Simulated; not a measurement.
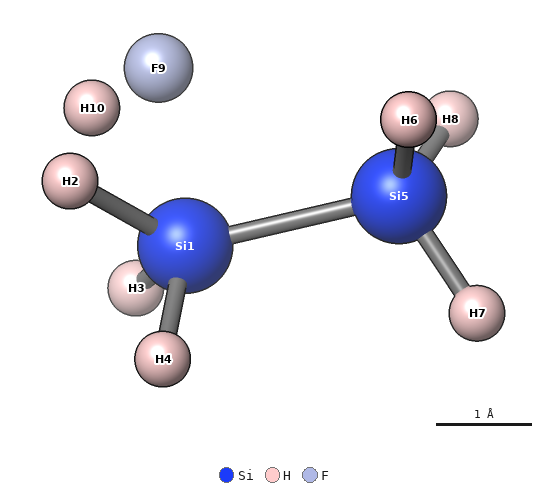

**Figure 1.** The structure as given in the input (ball-and-stick view, seen on its broad side; atoms are numbered from 1 in the order of the input). Bond lengths as drawn: H–Si 1.48 to 1.70 Å and Si–Si 2.33 Å.

# Molecular dynamics of Si2H7F (part 1 of 4)

- system: Si2H7F
- method: RKS PBE0-D4/6-31G*

It belongs to a series of runs on one base structure; here: dynamics from the highest image of the converged band. Figures and captions count atoms from 1; the log counts them from 0 in places.

Input file:
```yaml
crystal:
  periodic: [false, false, false]
  atoms:
    - { symbol: Si, position_ang: [0.108078, -0.190534, 0.029515] }
    - { symbol: H, position_ang: [0.081051, 0.124578, 1.700988] }
    - { symbol: H, position_ang: [1.345437, 0.306844, -0.61808] }
    - { symbol: H, position_ang: [-0.804684, 1.007732, -0.00352] }
    - { symbol: Si, position_ang: [-1.158938, -1.913134, -0.899649] }
    - { symbol: H, position_ang: [-2.042083, -2.449986, 0.175544] }
    - { symbol: H, position_ang: [-2.021853, -1.409994, -2.006913] }
    - { symbol: H, position_ang: [-0.299831, -3.021755, -1.394779] }
    - { symbol: F, position_ang: [1.095489, -1.558403, 1.002092] }
    - { symbol: H, position_ang: [0.599835, -0.689447, 1.697102] }
basis:
  gaussian: { orbitals: "6-31G*" }
hamiltonian:
  xc: pbe0
  dispersion: d4
md:
  timestep: 0.5
  n_steps: 200
  ensemble: nve
  temperature: 300.0
  initial_velocities: maxwell_boltzmann
  seed: 6587
```

Command:
```bash
dft run input.yaml --threads 1 --pin off --max-ram 2048MiB --backend cpu --events-out ev --progress --plain --runs-dir out
```

Output:
```
Engine: dft, aarch64-unknown-linux-gnu
Functional definition: PBE0
  parameter a = 0.25
  parameter kappa = 0.804
  parameter beta = 0.06672455060314922
  exchange = (1 - a)*pbe_x(kappa = kappa, mu = beta*pi^2/3) + a*exact_x
  correlation = pbe_c(beta = beta)
719 factors; integrals over basis functions are off by at most 7.1e-4 eV
mean field evaluation 1: about -18572.3521 eV, gradient 2.6e1 eV
mean field evaluation 2: about -18570.4731 eV, gradient 4.5e1 eV
mean field evaluation 4: about -18573.4935 eV, gradient 6.4e-1 eV
mean field evaluation 8: about -18573.5130 eV, gradient 1.6e-2 eV
mean field -18573.51299853 eV, -682.5640131168 hartree, gradient 3.0e-5 eV, S^2 0.000000; 0 other end points of the search recorded, 0 dependent functions left out
the calculation of the forces begins
reference -18573.51302631 eV, -682.5640141377 hartree; 22, 22 occupied and 45, 45 virtual orbitals, 719 factors
md step     0: t =     0.00 fs  T =   300.0 K  F+E_penalty+E_count = -18573.66163880 eV  E_kin = 0.310224 eV  conserved = -18573.35141480 eV  (24 SCF iters)
these checks for a lower state are left out or cut short: starts, cluster_reference, orbital_swaps, neighbouring_geometries, increment
719 factors; integrals over basis functions are off by at most 7.1e-4 eV
mean field evaluation 16: about -18573.4882 eV, gradient 6.9e-1 eV
mean field -18573.50817742 eV, -682.5638359443 hartree, gradient 7.8e-5 eV, S^2 0.000000; 0 other end points of the search recorded, 0 dependent functions left out
the calculation of the forces begins
reference -18573.50820523 eV, -682.5638369661 hartree; 22, 22 occupied and 45, 45 virtual orbitals, 719 factors
md step     1: t =     0.50 fs  T =   295.4 K  F+E_penalty+E_count = -18573.65679450 eV  E_kin = 0.305427 eV  conserved = -18573.35136726 eV  (24 SCF iters)
[... from here on the SCF iterations and repeated set-up lines of each step are left out, up to the last step ...]
md step     2: t =     1.00 fs  T =   282.1 K  F+E_penalty+E_count = -18573.64300362 eV  E_kin = 0.291761 eV  conserved = -18573.35124303 eV  (24 SCF iters)
md step     3: t =     1.50 fs  T =   262.2 K  F+E_penalty+E_count = -18573.62221301 eV  E_kin = 0.271149 eV  conserved = -18573.35106419 eV  (22 SCF iters)
md step     4: t =     2.00 fs  T =   238.3 K  F+E_penalty+E_count = -18573.59724110 eV  E_kin = 0.246381 eV  conserved = -18573.35086012 eV  (22 SCF iters)
md step     5: t =     2.50 fs  T =   213.4 K  F+E_penalty+E_count = -18573.57131417 eV  E_kin = 0.220652 eV  conserved = -18573.35066263 eV  (22 SCF iters)
md step     6: t =     3.00 fs  T =   190.6 K  F+E_penalty+E_count = -18573.54755684 eV  E_kin = 0.197055 eV  conserved = -18573.35050186 eV  (22 SCF iters)
md step     7: t =     3.50 fs  T =   172.2 K  F+E_penalty+E_count = -18573.52851625 eV  E_kin = 0.178116 eV  conserved = -18573.35040023 eV  (22 SCF iters)
md step     8: t =     4.00 fs  T =   160.0 K  F+E_penalty+E_count = -18573.51580363 eV  E_kin = 0.165434 eV  conserved = -18573.35036963 eV  (22 SCF iters)
md step     9: t =     4.50 fs  T =   154.2 K  F+E_penalty+E_count = -18573.50990852 eV  E_kin = 0.159500 eV  conserved = -18573.35040891 eV  (22 SCF iters)
md step    10: t =     5.00 fs  T =   154.4 K  F+E_penalty+E_count = -18573.51021190 eV  E_kin = 0.159706 eV  conserved = -18573.35050607 eV  (22 SCF iters)
md step    11: t =     5.50 fs  T =   159.1 K  F+E_penalty+E_count = -18573.51517513 eV  E_kin = 0.164535 eV  conserved = -18573.35064034 eV  (22 SCF iters)
md step    12: t =     6.00 fs  T =   166.2 K  F+E_penalty+E_count = -18573.52265891 eV  E_kin = 0.171870 eV  conserved = -18573.35078868 eV  (22 SCF iters)
md step    13: t =     6.50 fs  T =   173.5 K  F+E_penalty+E_count = -18573.53029985 eV  E_kin = 0.179373 eV  conserved = -18573.35092716 eV  (22 SCF iters)
md step    14: t =     7.00 fs  T =   178.8 K  F+E_penalty+E_count = -18573.53589410 eV  E_kin = 0.184860 eV  conserved = -18573.35103450 eV  (22 SCF iters)
md step    15: t =     7.50 fs  T =   180.5 K  F+E_penalty+E_count = -18573.53774079 eV  E_kin = 0.186647 eV  conserved = -18573.35109356 eV  (22 SCF iters)
md step    16: t =     8.00 fs  T =   177.8 K  F+E_penalty+E_count = -18573.53491727 eV  E_kin = 0.183824 eV  conserved = -18573.35109288 eV  (22 SCF iters)
md step    17: t =     8.50 fs  T =   170.6 K  F+E_penalty+E_count = -18573.52746071 eV  E_kin = 0.176433 eV  conserved = -18573.35102817 eV  (23 SCF iters)
md step    18: t =     9.00 fs  T =   160.1 K  F+E_penalty+E_count = -18573.51642803 eV  E_kin = 0.165523 eV  conserved = -18573.35090477 eV  (22 SCF iters)
md step    19: t =     9.50 fs  T =   148.0 K  F+E_penalty+E_count = -18573.50380199 eV  E_kin = 0.153063 eV  conserved = -18573.35073864 eV  (22 SCF iters)
md step    20: t =    10.00 fs  T =   137.0 K  F+E_penalty+E_count = -18573.49222517 eV  E_kin = 0.141667 eV  conserved = -18573.35055774 eV  (23 SCF iters)
md step    21: t =    10.50 fs  T =   129.7 K  F+E_penalty+E_count = -18573.48456438 eV  E_kin = 0.134169 eV  conserved = -18573.35039543 eV  (23 SCF iters)
md step    22: t =    11.00 fs  T =   128.7 K  F+E_penalty+E_count = -18573.48337511 eV  E_kin = 0.133089 eV  conserved = -18573.35028647 eV  (23 SCF iters)
md step    23: t =    11.50 fs  T =   135.5 K  F+E_penalty+E_count = -18573.49036452 eV  E_kin = 0.140108 eV  conserved = -18573.35025659 eV  (23 SCF iters)
md step    24: t =    12.00 fs  T =   150.6 K  F+E_penalty+E_count = -18573.50599606 eV  E_kin = 0.155681 eV  conserved = -18573.35031498 eV  (22 SCF iters)
md step    25: t =    12.50 fs  T =   173.0 K  F+E_penalty+E_count = -18573.52935249 eV  E_kin = 0.178902 eV  conserved = -18573.35045056 eV  (22 SCF iters)
md step    26: t =    13.00 fs  T =   200.8 K  F+E_penalty+E_count = -18573.55831164 eV  E_kin = 0.207677 eV  conserved = -18573.35063433 eV  (22 SCF iters)
md step    27: t =    13.50 fs  T =   231.3 K  F+E_penalty+E_count = -18573.58999944 eV  E_kin = 0.239173 eV  conserved = -18573.35082657 eV  (22 SCF iters)
md step    28: t =    14.00 fs  T =   261.5 K  F+E_penalty+E_count = -18573.62140743 eV  E_kin = 0.270420 eV  conserved = -18573.35098740 eV  (24 SCF iters)
md step    29: t =    14.50 fs  T =   289.1 K  F+E_penalty+E_count = -18573.65002154 eV  E_kin = 0.298937 eV  conserved = -18573.35108497 eV  (24 SCF iters)
md step    30: t =    15.00 fs  T =   312.6 K  F+E_penalty+E_count = -18573.67432410 eV  E_kin = 0.323222 eV  conserved = -18573.35110170 eV  (24 SCF iters)
md step    31: t =    15.50 fs  T =   331.7 K  F+E_penalty+E_count = -18573.69407160 eV  E_kin = 0.343035 eV  conserved = -18573.35103659 eV  (24 SCF iters)
md step    32: t =    16.00 fs  T =   347.6 K  F+E_penalty+E_count = -18573.71031049 eV  E_kin = 0.359406 eV  conserved = -18573.35090491 eV  (24 SCF iters)
md step    33: t =    16.50 fs  T =   362.1 K  F+E_penalty+E_count = -18573.72514282 eV  E_kin = 0.374409 eV  conserved = -18573.35073384 eV  (24 SCF iters)
md step    34: t =    17.00 fs  T =   377.9 K  F+E_penalty+E_count = -18573.74130197 eV  E_kin = 0.390746 eV  conserved = -18573.35055614 eV  (24 SCF iters)
md step    35: t =    17.50 fs  T =   397.7 K  F+E_penalty+E_count = -18573.76163288 eV  E_kin = 0.411229 eV  conserved = -18573.35040421 eV  (24 SCF iters)
md step    36: t =    18.00 fs  T =   423.8 K  F+E_penalty+E_count = -18573.78858489 eV  E_kin = 0.438283 eV  conserved = -18573.35030227 eV  (24 SCF iters)
md step    37: t =    18.50 fs  T =   458.0 K  F+E_penalty+E_count = -18573.82382795 eV  E_kin = 0.473565 eV  conserved = -18573.35026265 eV  (24 SCF iters, 3 dispersion substeps)
md step    38: t =    19.00 fs  T =   500.7 K  F+E_penalty+E_count = -18573.86806090 eV  E_kin = 0.517778 eV  conserved = -18573.35028298 eV  (24 SCF iters, 3 dispersion substeps)
md step    39: t =    19.50 fs  T =   551.9 K  F+E_penalty+E_count = -18573.92102678 eV  E_kin = 0.570675 eV  conserved = -18573.35035219 eV  (24 SCF iters, 3 dispersion substeps)
md step    40: t =    20.00 fs  T =   610.4 K  F+E_penalty+E_count = -18573.98168521 eV  E_kin = 0.631231 eV  conserved = -18573.35045399 eV  (24 SCF iters, 3 dispersion substeps)
md step    41: t =    20.50 fs  T =   674.9 K  F+E_penalty+E_count = -18574.04846770 eV  E_kin = 0.697897 eV  conserved = -18573.35057115 eV  (23 SCF iters, 3 dispersion substeps)
md step    42: t =    21.00 fs  T =   743.5 K  F+E_penalty+E_count = -18574.11954654 eV  E_kin = 0.768857 eV  conserved = -18573.35068955 eV  (24 SCF iters, 3 dispersion substeps)
md step    43: t =    21.50 fs  T =   814.5 K  F+E_penalty+E_count = -18574.19307362 eV  E_kin = 0.842276 eV  conserved = -18573.35079720 eV  (24 SCF iters, 3 dispersion substeps)
md step    44: t =    22.00 fs  T =   886.3 K  F+E_penalty+E_count = -18574.26738956 eV  E_kin = 0.916507 eV  conserved = -18573.35088224 eV  (24 SCF iters, 3 dispersion substeps)
md step    45: t =    22.50 fs  T =   957.7 K  F+E_penalty+E_count = -18574.34122220 eV  E_kin = 0.990290 eV  conserved = -18573.35093229 eV  (24 SCF iters, 3 dispersion substeps)
md step    46: t =    23.00 fs  T =  1027.9 K  F+E_penalty+E_count = -18574.41388307 eV  E_kin = 1.062947 eV  conserved = -18573.35093583 eV  (24 SCF iters, 3 dispersion substeps)
md step    47: t =    23.50 fs  T =  1097.2 K  F+E_penalty+E_count = -18574.48543997 eV  E_kin = 1.134553 eV  conserved = -18573.35088739 eV  (23 SCF iters, 3 dispersion substeps)
md step    48: t =    24.00 fs  T =  1166.3 K  F+E_penalty+E_count = -18574.55679747 eV  E_kin = 1.206006 eV  conserved = -18573.35079125 eV  (24 SCF iters, 3 dispersion substeps)
md step    49: t =    24.50 fs  T =  1236.8 K  F+E_penalty+E_count = -18574.62960953 eV  E_kin = 1.278943 eV  conserved = -18573.35066631 eV  (24 SCF iters, 3 dispersion substeps)
md step    50: t =    25.00 fs  T =  1310.8 K  F+E_penalty+E_count = -18574.70597009 eV  E_kin = 1.355426 eV  conserved = -18573.35054457 eV  (23 SCF iters, 3 dispersion substeps)
md step    51: t =    25.50 fs  T =  1390.1 K  F+E_penalty+E_count = -18574.78791154 eV  E_kin = 1.437449 eV  conserved = -18573.35046264 eV  (24 SCF iters, 3 dispersion substeps)
md step    52: t =    26.00 fs  T =  1476.1 K  F+E_penalty+E_count = -18574.87683298 eV  E_kin = 1.526382 eV  conserved = -18573.35045129 eV  (24 SCF iters, 3 dispersion substeps)
md step    53: t =    26.50 fs  T =  1569.0 K  F+E_penalty+E_count = -18574.97302092 eV  E_kin = 1.622492 eV  conserved = -18573.35052919 eV  (24 SCF iters, 3 dispersion substeps)
md step    54: t =    27.00 fs  T =  1667.8 K  F+E_penalty+E_count = -18575.07538424 eV  E_kin = 1.724689 eV  conserved = -18573.35069537 eV  (24 SCF iters, 3 dispersion substeps)
md step    55: t =    27.50 fs  T =  1770.2 K  F+E_penalty+E_count = -18575.18146849 eV  E_kin = 1.830534 eV  conserved = -18573.35093408 eV  (24 SCF iters, 3 dispersion substeps)
md step    56: t =    28.00 fs  T =  1872.7 K  F+E_penalty+E_count = -18575.28771148 eV  E_kin = 1.936493 eV  conserved = -18573.35121809 eV  (24 SCF iters, 3 dispersion substeps)
md step    57: t =    28.50 fs  T =  1971.2 K  F+E_penalty+E_count = -18575.38987496 eV  E_kin = 2.038361 eV  conserved = -18573.35151441 eV  (23 SCF iters, 3 dispersion substeps)
md step    58: t =    29.00 fs  T =  2061.5 K  F+E_penalty+E_count = -18575.48356387 eV  E_kin = 2.131774 eV  conserved = -18573.35179037 eV  (24 SCF iters, 3 dispersion substeps)
md step    59: t =    29.50 fs  T =  2139.8 K  F+E_penalty+E_count = -18575.56474616 eV  E_kin = 2.212728 eV  conserved = -18573.35201768 eV  (24 SCF iters, 3 dispersion substeps)
md step    60: t =    30.00 fs  T =  2202.9 K  F+E_penalty+E_count = -18575.63019851 eV  E_kin = 2.278022 eV  conserved = -18573.35217618 eV  (24 SCF iters, 3 dispersion substeps)
md step    61: t =    30.50 fs  T =  2248.9 K  F+E_penalty+E_count = -18575.67781275 eV  E_kin = 2.325553 eV  conserved = -18573.35225970 eV  (23 SCF iters, 3 dispersion substeps)
md step    62: t =    31.00 fs  T =  2276.8 K  F+E_penalty+E_count = -18575.70670018 eV  E_kin = 2.354425 eV  conserved = -18573.35227521 eV  (24 SCF iters, 3 dispersion substeps)
md step    63: t =    31.50 fs  T =  2286.9 K  F+E_penalty+E_count = -18575.71708484 eV  E_kin = 2.364844 eV  conserved = -18573.35224112 eV  (24 SCF iters, 3 dispersion substeps)
md step    64: t =    32.00 fs  T =  2280.1 K  F+E_penalty+E_count = -18575.71001967 eV  E_kin = 2.357839 eV  conserved = -18573.35218079 eV  (24 SCF iters, 3 dispersion substeps)
md step    65: t =    32.50 fs  T =  2257.9 K  F+E_penalty+E_count = -18575.68700956 eV  E_kin = 2.334893 eV  conserved = -18573.35211650 eV  (23 SCF iters, 3 dispersion substeps)
md step    66: t =    33.00 fs  T =  2221.9 K  F+E_penalty+E_count = -18575.64965503 eV  E_kin = 2.297595 eV  conserved = -18573.35205953 eV  (24 SCF iters, 3 dispersion substeps)
md step    67: t =    33.50 fs  T =  2173.4 K  F+E_penalty+E_count = -18575.59946188 eV  E_kin = 2.247458 eV  conserved = -18573.35200392 eV  (23 SCF iters, 3 dispersion substeps)
md step    68: t =    34.00 fs  T =  2113.9 K  F+E_penalty+E_count = -18575.53790883 eV  E_kin = 2.185971 eV  conserved = -18573.35193776 eV  (23 SCF iters, 3 dispersion substeps)
md step    69: t =    34.50 fs  T =  2045.1 K  F+E_penalty+E_count = -18575.46667163 eV  E_kin = 2.114841 eV  conserved = -18573.35183051 eV  (24 SCF iters, 3 dispersion substeps)
md step    70: t =    35.00 fs  T =  1969.1 K  F+E_penalty+E_count = -18575.38793321 eV  E_kin = 2.036257 eV  conserved = -18573.35167572 eV  (24 SCF iters, 3 dispersion substeps)
md step    71: t =    35.50 fs  T =  1888.7 K  F+E_penalty+E_count = -18575.30453851 eV  E_kin = 1.953067 eV  conserved = -18573.35147155 eV  (23 SCF iters, 3 dispersion substeps)
md step    72: t =    36.00 fs  T =  1807.2 K  F+E_penalty+E_count = -18575.22001554 eV  E_kin = 1.868786 eV  conserved = -18573.35122910 eV  (24 SCF iters, 3 dispersion substeps)
md step    73: t =    36.50 fs  T =  1728.5 K  F+E_penalty+E_count = -18575.13840061 eV  E_kin = 1.787431 eV  conserved = -18573.35096985 eV  (23 SCF iters, 3 dispersion substeps)
md step    74: t =    37.00 fs  T =  1656.7 K  F+E_penalty+E_count = -18575.06391872 eV  E_kin = 1.713201 eV  conserved = -18573.35071755 eV  (23 SCF iters, 3 dispersion substeps)
md step    75: t =    37.50 fs  T =  1595.7 K  F+E_penalty+E_count = -18575.00062610 eV  E_kin = 1.650132 eV  conserved = -18573.35049398 eV  (23 SCF iters, 3 dispersion substeps)
md step    76: t =    38.00 fs  T =  1549.0 K  F+E_penalty+E_count = -18574.95209508 eV  E_kin = 1.601781 eV  conserved = -18573.35031456 eV  (22 SCF iters, 3 dispersion substeps)
md step    77: t =    38.50 fs  T =  1519.2 K  F+E_penalty+E_count = -18574.92118653 eV  E_kin = 1.570997 eV  conserved = -18573.35018908 eV  (22 SCF iters, 3 dispersion substeps)
md step    78: t =    39.00 fs  T =  1508.4 K  F+E_penalty+E_count = -18574.90989298 eV  E_kin = 1.559767 eV  conserved = -18573.35012579 eV  (21 SCF iters, 3 dispersion substeps)
md step    79: t =    39.50 fs  T =  1517.4 K  F+E_penalty+E_count = -18574.91919783 eV  E_kin = 1.569064 eV  conserved = -18573.35013353 eV  (21 SCF iters, 3 dispersion substeps)
md step    80: t =    40.00 fs  T =  1546.0 K  F+E_penalty+E_count = -18574.94891869 eV  E_kin = 1.598697 eV  conserved = -18573.35022144 eV  (23 SCF iters, 3 dispersion substeps)
md step    81: t =    40.50 fs  T =  1592.9 K  F+E_penalty+E_count = -18574.99755430 eV  E_kin = 1.647161 eV  conserved = -18573.35039319 eV  (24 SCF iters, 3 dispersion substeps)
md step    82: t =    41.00 fs  T =  1655.2 K  F+E_penalty+E_count = -18575.06222094 eV  E_kin = 1.711580 eV  conserved = -18573.35064110 eV  (23 SCF iters, 3 dispersion substeps)
md step    83: t =    41.50 fs  T =  1728.9 K  F+E_penalty+E_count = -18575.13877115 eV  E_kin = 1.787827 eV  conserved = -18573.35094367 eV  (24 SCF iters, 3 dispersion substeps)
md step    84: t =    42.00 fs  T =  1809.2 K  F+E_penalty+E_count = -18575.22212966 eV  E_kin = 1.870861 eV  conserved = -18573.35126864 eV  (24 SCF iters, 3 dispersion substeps)
md step    85: t =    42.50 fs  T =  1890.8 K  F+E_penalty+E_count = -18575.30680041 eV  E_kin = 1.955221 eV  conserved = -18573.35157937 eV  (23 SCF iters, 3 dispersion substeps)
md step    86: t =    43.00 fs  T =  1968.5 K  F+E_penalty+E_count = -18575.38744532 eV  E_kin = 2.035603 eV  conserved = -18573.35184251 eV  (24 SCF iters, 3 dispersion substeps)
md step    87: t =    43.50 fs  T =  2037.9 K  F+E_penalty+E_count = -18575.45942802 eV  E_kin = 2.107397 eV  conserved = -18573.35203084 eV  (24 SCF iters, 3 dispersion substeps)
md step    88: t =    44.00 fs  T =  2095.7 K  F+E_penalty+E_count = -18575.51925504 eV  E_kin = 2.167128 eV  conserved = -18573.35212730 eV  (24 SCF iters, 3 dispersion substeps)
md step    89: t =    44.50 fs  T =  2139.8 K  F+E_penalty+E_count = -18575.56486261 eV  E_kin = 2.212736 eV  conserved = -18573.35212663 eV  (24 SCF iters, 3 dispersion substeps)
md step    90: t =    45.00 fs  T =  2169.7 K  F+E_penalty+E_count = -18575.59572087 eV  E_kin = 2.243685 eV  conserved = -18573.35203579 eV  (24 SCF iters, 3 dispersion substeps)
md step    91: t =    45.50 fs  T =  2186.4 K  F+E_penalty+E_count = -18575.61274384 eV  E_kin = 2.260871 eV  conserved = -18573.35187303 eV  (24 SCF iters, 3 dispersion substeps)
md step    92: t =    46.00 fs  T =  2191.7 K  F+E_penalty+E_count = -18575.61801512 eV  E_kin = 2.266349 eV  conserved = -18573.35166588 eV  (24 SCF iters, 3 dispersion substeps)
md step    93: t =    46.50 fs  T =  2188.3 K  F+E_penalty+E_count = -18575.61435894 eV  E_kin = 2.262910 eV  conserved = -18573.35144889 eV  (24 SCF iters, 3 dispersion substeps)
md step    94: t =    47.00 fs  T =  2179.3 K  F+E_penalty+E_count = -18575.60480185 eV  E_kin = 2.253544 eV  conserved = -18573.35125757 eV  (24 SCF iters, 3 dispersion substeps)
md step    95: t =    47.50 fs  T =  2167.0 K  F+E_penalty+E_count = -18575.59201362 eV  E_kin = 2.240892 eV  conserved = -18573.35112155 eV  (24 SCF iters, 3 dispersion substeps)
md step    96: t =    48.00 fs  T =  2153.4 K  F+E_penalty+E_count = -18575.57785823 eV  E_kin = 2.226806 eV  conserved = -18573.35105214 eV  (24 SCF iters, 3 dispersion substeps)
md step    97: t =    48.50 fs  T =  2139.3 K  F+E_penalty+E_count = -18575.56320366 eV  E_kin = 2.212162 eV  conserved = -18573.35104184 eV  (24 SCF iters, 3 dispersion substeps)
md step    98: t =    49.00 fs  T =  2124.5 K  F+E_penalty+E_count = -18575.54801845 eV  E_kin = 2.196949 eV  conserved = -18573.35106975 eV  (24 SCF iters, 3 dispersion substeps)
md step    99: t =    49.50 fs  T =  2108.7 K  F+E_penalty+E_count = -18575.53166101 eV  E_kin = 2.180544 eV  conserved = -18573.35111656 eV  (24 SCF iters, 3 dispersion substeps)
md step   100: t =    50.00 fs  T =  2090.8 K  F+E_penalty+E_count = -18575.51317764 eV  E_kin = 2.162005 eV  conserved = -18573.35117226 eV  (24 SCF iters, 3 dispersion substeps)
md step   101: t =    50.50 fs  T =  2069.8 K  F+E_penalty+E_count = -18575.49152669 eV  E_kin = 2.140306 eV  conserved = -18573.35122070 eV  (24 SCF iters, 3 dispersion substeps)
md step   102: t =    51.00 fs  T =  2044.8 K  F+E_penalty+E_count = -18575.46578155 eV  E_kin = 2.114524 eV  conserved = -18573.35125712 eV  (24 SCF iters, 3 dispersion substeps)
```

Run time: the PBE0-D4/6-31G* dynamics run behind this (10 atoms in its input) took 8.9 min of wall time on one thread of Arm Neoverse V1, with a peak memory of 0.13 GiB. The host was shared with other jobs. The program was a development build.
